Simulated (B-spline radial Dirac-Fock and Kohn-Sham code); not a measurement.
Bk⁷⁶⁺ in the configuration [Ar] 3d3. The calculation used the impulse approximation on the Dirac–Fock momentum density (average of configuration) (a B-spline radial atomic code).

A figure with this caption is to be made: «The total Compton profile J(pz).» What will it show?

J(0) = 0.497 a.u.⁻¹; the profile falls to half at pz ≈ 16 a.u. and is 0.493 at 1.7 a.u. and 0.464 at 4.8 a.u. Its area over all pz is the number of electrons, 21.

The result:

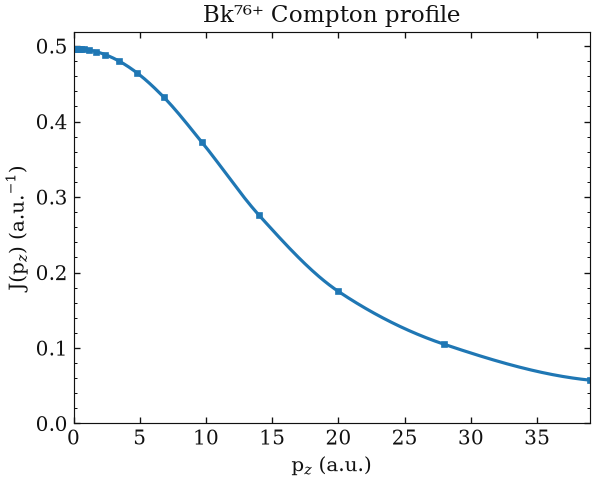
